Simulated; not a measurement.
# La on Fe(110): the work function

The potential energy of an electron, averaged over planes parallel to the surface, for a clean slab of Fe(110) and one with La on its upper face (RPBE). Zero is each slab's Fermi level.

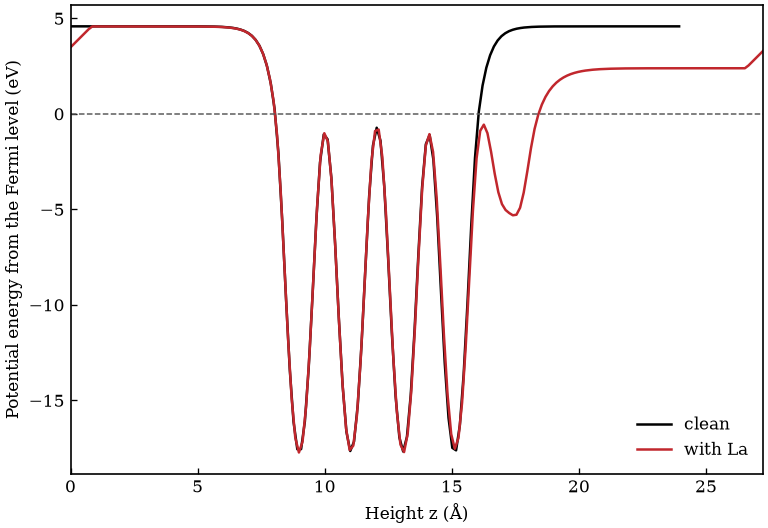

There is one La atom to 23.3 Å² of surface. La lowers the work function of the covered face from 4.58 to 2.39 eV; the bare lower face of the same slab stays at 4.58 eV. A drop means that the layer carries a dipole with its positive end outwards, of 0.28 e Å for each adsorbate. The slopes at the cell's edges are the counter-step of the dipole correction.

Unless a measurement is named, the values are calculated.

Measured cost of the runs behind these results (RPBE, spin-polarised, cutoff 420 eV), all on 4 threads of Arm Neoverse V2, shared host:

| run | formula | atoms | k-mesh | wall time |
| --- | --- | --- | --- | --- |
| relaxation of atoms | Fe | 4 | 13×13×1 | 64 s |
| relaxation of atoms and DOS | LaFe16 | 17 | 7×7×1 | 54 min |
